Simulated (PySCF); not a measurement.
# H2NO···C2H2···C3H3: magnetic exchange

Aim: compute the magnetic exchange of H2NO···C2H2···C3H3.

Computed with PySCF 2.14.0 and routines of our own; the level stands in each step. Atoms count from 0.

## 1. The system as given

14 atoms, charge 0, high-spin multiplicity 3; geometry from: GFN2-xTB fragments, placed rigidly.

The system (radical pair across a spacer): H2NO···C2H2···C3H3. The radical centres are 6.73 Å apart, edge to face; the spin sites are atoms 0, 1, 2, 3 (1 unpaired) and atoms 4, 5, 6, 7, 8, 9 (1 unpaired).

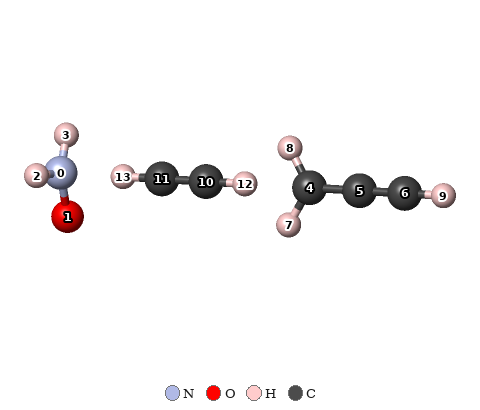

The starting geometry (nitrogen light blue, oxygen red, hydrogen pink, carbon dark grey).

## 2. Magnetic exchange: CASSCF and SC-NEVPT2/def2-SVP (2,2)

What the job is given:

```
{"job": {"kind": "cas", "basis": "def2-SVP", "active": "magnetic", "zfs": true}, "charge": 0, "high_spin_multiplicity": 3, "spin_sites": [[[0, 1, 2, 3], 1], [[4, 5, 6, 7, 8, 9], 1]]}
N      0.019800    -0.000000    -4.272400
O     -1.252000    -0.000300    -4.391600
H      0.516900     0.878100    -4.398900
H      0.517400    -0.877800    -4.398900
C      0.019800    -0.000000     2.459300
C      0.020100    -0.000600     3.811200
C      0.019900    -0.000000     5.030500
H     -0.781400     0.462700     1.912000
H      0.820700    -0.462300     1.911600
H      0.019700     0.000300     6.078700
C      0.019800     0.000100    -0.338400
C      0.019700     0.000100    -1.532200
H      0.019700    -0.000100     0.711300
H      0.019800    -0.000100    -2.581900
```

Level: CASSCF and SC-NEVPT2/def2-SVP spin states, gas phase.

Launch:

```sh
OMP_NUM_THREADS=1 python exch_run.py task.json out
```

The driver reads the jobs from task.json and runs them one after another.

Log:

```text
start orbitals: natural orbitals of the high-spin HF determinant (converged)
active space: 2 electrons in 2 orbitals, 25 closed; orbitals optimised for multiplicities 3 1
macro   0  E = -322.1383338853  dE =  0.000e+00  |g| = 6.765e-02
macro   1  E = -322.1396790983  dE = -1.345e-03  |g| = 3.579e-02
macro   2  E = -322.1409096133  dE = -1.231e-03  |g| = 3.899e-02
macro   3  E = -322.1414875722  dE = -5.780e-04  |g| = 3.865e-02
macro   4  E = -322.1419326908  dE = -4.451e-04  |g| = 1.986e-02
macro   5  E = -322.1420321072  dE = -9.942e-05  |g| = 8.810e-03
macro   6  E = -322.1420472008  dE = -1.509e-05  |g| = 5.315e-03
macro   7  E = -322.1420522289  dE = -5.028e-06  |g| = 2.418e-03
macro   8  E = -322.1420543533  dE = -2.124e-06  |g| = 1.192e-03
macro   9  E = -322.1420546004  dE = -2.471e-07  |g| = 8.125e-04
macro  10  E = -322.1420546762  dE = -7.581e-08  |g| = 1.937e-04
CASSCF converged, mean energy = -322.1420546762
2S+1 = 3  root 0  E(CAS) = -322.14205522  E(NEVPT2) = -323.12456722  occupations 1.000 1.000
2S+1 = 1  root 0  E(CAS) = -322.14205413  E(NEVPT2) = -323.12456642  occupations 1.003 0.997
2S+1 = 1  root 1  E(CAS) = -321.69087479  E(NEVPT2) = -322.90049772  occupations 2.000 0.000
2S+1 = 1  root 2  E(CAS) = -321.64677722  E(NEVPT2) = -322.91402788  occupations 2.000 0.000
D(spin-spin) = -0.0073 cm-1, E/D = 0.006
D(spin-orbit) = 0.0000 cm-1, D(total) = -0.0073 cm-1, E/D = 0.006
```

It took 14 s on 1 thread of Arm Neoverse N1, shared host; peak memory 0.33 GiB.

From this job:

| quantity | value |
| --- | --- |
| J (CASSCF) | 0 cm⁻¹ |
| J (NEVPT2) | 0 cm⁻¹ |
| low less high spin (NEVPT2) | 0.0 kcal/mol |
| diradical index y0 | 1.00 |
| zero-field D | -0.007 cm⁻¹ |

Mulliken spin populations of the high-spin state:

N0 0.19; O1 0.79; H2 0.01; H3 0.01; C4 0.80; C5 0.00; C6 0.18; H7 0.01; H8 0.01; H9 0.00; C10 0.00; C11 0.01; H12 0.00; H13 0.00

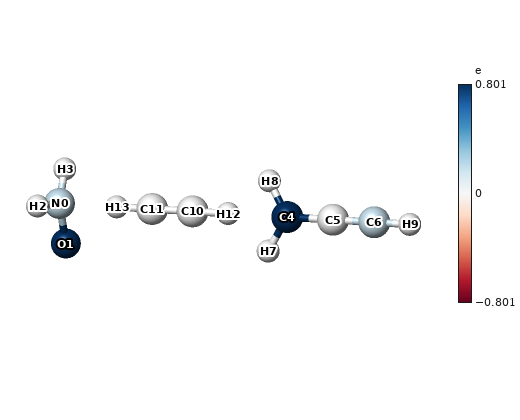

Mulliken spin populations of the high-spin state, as colours on the atoms.

## 3. Magnetic exchange: HF/def2-SVP

The job, as its differences from that of step 2:

```diff
@@ -1,2 +1,2 @@
-{"job": {"kind": "cas", "basis": "def2-SVP", "active": "magnetic", "zfs": true}, "charge": 0, "high_spin_multiplicity": 3, "spin_sites": [[[0, 1, 2, 3], 1], [[4, 5, 6, 7, 8, 9], 1]]}
+{"job": {"kind": "bs", "xc": "HF", "basis": "def2-SVP", "rks": true}, "charge": 0, "high_spin_multiplicity": 3, "spin_sites": [[[0, 1, 2, 3], 1], [[4, 5, 6, 7, 8, 9], 1]]}
 N      0.019800    -0.000000    -4.272400
```

Method: HF/def2-SVP high-spin, broken-symmetry and restricted single points, gas phase.

Log:

```text
high-spin state, multiplicity 3
final grid: 115848 points
cycle   1  E = -321.9293644472  dE =  1.224e+00  |g| = 6.059e-01  |ddm| = 2.794e+00
cycle   2  E = -322.0714878768  dE = -1.421e-01  |g| = 4.473e-01  |ddm| = 9.474e-01
cycle   3  E = -322.1451643532  dE = -7.368e-02  |g| = 7.909e-02  |ddm| = 3.391e-01
cycle   4  E = -322.1554482199  dE = -1.028e-02  |g| = 4.644e-02  |ddm| = 1.806e-01
cycle   5  E = -322.1596815668  dE = -4.233e-03  |g| = 3.324e-02  |ddm| = 8.527e-02
cycle   6  E = -322.1632047657  dE = -3.523e-03  |g| = 2.202e-02  |ddm| = 9.835e-02
cycle   7  E = -322.1648758143  dE = -1.671e-03  |g| = 1.329e-02  |ddm| = 7.689e-02
cycle   8  E = -322.1655541569  dE = -6.783e-04  |g| = 8.291e-03  |ddm| = 5.036e-02
cycle   9  E = -322.1658867590  dE = -3.326e-04  |g| = 5.156e-03  |ddm| = 3.841e-02
cycle  10  E = -322.1660212179  dE = -1.345e-04  |g| = 3.882e-03  |ddm| = 2.297e-02
cycle  11  E = -322.1660998459  dE = -7.863e-05  |g| = 2.818e-03  |ddm| = 1.660e-02
cycle  12  E = -322.1661586556  dE = -5.881e-05  |g| = 1.715e-03  |ddm| = 1.990e-02
cycle  13  E = -322.1661779395  dE = -1.928e-05  |g| = 7.933e-04  |ddm| = 1.298e-02
cycle  14  E = -322.1661810334  dE = -3.094e-06  |g| = 3.237e-04  |ddm| = 5.460e-03
cycle  15  E = -322.1661813728  dE = -3.394e-07  |g| = 1.571e-04  |ddm| = 1.710e-03
cycle  16  E = -322.1661814203  dE = -4.749e-08  |g| = 8.790e-05  |ddm| = 4.923e-04
cycle  17  E = -322.1661814338  dE = -1.349e-08  |g| = 4.658e-05  |ddm| = 2.380e-04
cycle  18  E = -322.1661814372  dE = -3.438e-09  |g| = 2.737e-05  |ddm| = 1.103e-04
converged SCF energy = -322.1661814372

broken-symmetry state, M_S = 0, start: spins of the second site flipped
final grid: 115848 points
cycle   1  E = -322.1556756632  dE = -1.734e-02  |g| = 5.812e-02  |ddm| = 1.793e-01
cycle   2  E = -322.1603393743  dE = -4.664e-03  |g| = 3.504e-02  |ddm| = 8.941e-02
cycle   3  E = -322.1634920778  dE = -3.153e-03  |g| = 1.777e-02  |ddm| = 9.830e-02
cycle   4  E = -322.1645815623  dE = -1.089e-03  |g| = 1.169e-02  |ddm| = 5.686e-02
cycle   5  E = -322.1650777249  dE = -4.962e-04  |g| = 9.155e-03  |ddm| = 3.491e-02
cycle   6  E = -322.1655831358  dE = -5.054e-04  |g| = 6.986e-03  |ddm| = 4.381e-02
cycle   7  E = -322.1659860742  dE = -4.029e-04  |g| = 4.349e-03  |ddm| = 5.208e-02
cycle   8  E = -322.1661482348  dE = -1.622e-04  |g| = 2.150e-03  |ddm| = 4.070e-02
cycle   9  E = -322.1661704851  dE = -2.225e-05  |g| = 1.197e-03  |ddm| = 1.210e-02
cycle  10  E = -322.1661762192  dE = -5.734e-06  |g| = 6.957e-04  |ddm| = 5.144e-03
cycle  11  E = -322.1661782388  dE = -2.020e-06  |g| = 2.986e-04  |ddm| = 3.407e-03
cycle  12  E = -322.1661785272  dE = -2.884e-07  |g| = 1.288e-04  |ddm| = 1.127e-03
cycle  13  E = -322.1661785739  dE = -4.664e-08  |g| = 4.584e-05  |ddm| = 4.538e-04
cycle  14  E = -322.1661785790  dE = -5.070e-09  |g| = 2.558e-05  |ddm| = 1.454e-04
converged SCF energy = -322.1661785790

<S^2> high spin = 2.2247, broken symmetry = 1.2246
E(HS) - E(BS) = -0.63 cm-1
J_noodleman = 0.63 cm-1
J_unprojected = 0.31 cm-1
J_yamaguchi = 0.63 cm-1

restricted closed-shell singlet
final grid: 115848 points
cycle   1  E = -317.0469716462  dE =  4.665e+00  |g| = 2.649e+00  |ddm| = 4.341e+00
cycle   2  E = -237.5975763018  dE =  7.945e+01  |g| = 8.188e+00  |ddm| = 3.068e+01
cycle   3  E = -320.7346114843  dE = -8.314e+01  |g| = 2.283e+00  |ddm| = 3.039e+01
cycle   4  E = -321.5817802007  dE = -8.472e-01  |g| = 1.001e+00  |ddm| = 1.120e+00
cycle   5  E = -321.7619399439  dE = -1.802e-01  |g| = 6.356e-01  |ddm| = 7.040e-01
cycle   6  E = -321.5424158000  dE =  2.195e-01  |g| = 9.725e-01  |ddm| = 2.389e+00
cycle   7  E = -321.6311764048  dE = -8.876e-02  |g| = 8.211e-01  |ddm| = 3.035e-01
cycle   8  E = -321.6997630979  dE = -6.859e-02  |g| = 6.987e-01  |ddm| = 2.970e-01
cycle   9  E = -321.7449788400  dE = -4.522e-02  |g| = 6.452e-01  |ddm| = 2.848e-01
cycle  10  E = -321.7794302299  dE = -3.445e-02  |g| = 5.528e-01  |ddm| = 1.728e-01
cycle  11  E = -321.5877069220  dE =  1.917e-01  |g| = 9.407e-01  |ddm| = 2.301e+00
cycle  12  E = -321.5766407540  dE =  1.107e-02  |g| = 9.647e-01  |ddm| = 1.359e-01
cycle  13  E = -321.6108099462  dE = -3.417e-02  |g| = 9.404e-01  |ddm| = 2.226e-01
cycle  14  E = -321.8237082925  dE = -2.129e-01  |g| = 6.069e-01  |ddm| = 7.265e-01
cycle  15  E = -321.9290050310  dE = -1.053e-01  |g| = 1.926e-01  |ddm| = 5.587e-01
cycle  16  E = -321.9391702497  dE = -1.017e-02  |g| = 6.924e-02  |ddm| = 1.610e-01
cycle  17  E = -321.9404890465  dE = -1.319e-03  |g| = 2.379e-02  |ddm| = 1.193e-01
cycle  18  E = -321.9406721090  dE = -1.831e-04  |g| = 1.651e-03  |ddm| = 2.875e-02
cycle  19  E = -321.9406720619  dE =  4.704e-08  |g| = 2.381e-03  |ddm| = 5.890e-03
cycle  20  E = -321.9406738604  dE = -1.798e-06  |g| = 3.623e-04  |ddm| = 3.561e-03
cycle  21  E = -321.9406738845  dE = -2.406e-08  |g| = 3.345e-04  |ddm| = 4.737e-04
cycle  22  E = -321.9406739216  dE = -3.718e-08  |g| = 3.849e-05  |ddm| = 4.638e-04
cycle  23  E = -321.9406739230  dE = -1.323e-09  |g| = 1.682e-05  |ddm| = 1.055e-04
converged SCF energy = -321.9406739230
```

It took 10 s on 1 thread of Arm Neoverse N1, shared host; peak memory 0.3 GiB.

The high-spin determinant is itself spin-contaminated (⟨S²⟩ 2.22 against 2.00), which the projection doesn't allow for.

Key values:

| quantity | value |
| --- | --- |
| J (Yamaguchi) | 1 cm⁻¹ |
| low less high spin, projected | 0.0 kcal/mol |
| closed shell less high spin (no spin gap: the broken-symmetry state lies far lower) | 141.5 kcal/mol |

(Part 1 of 2 ends here.)
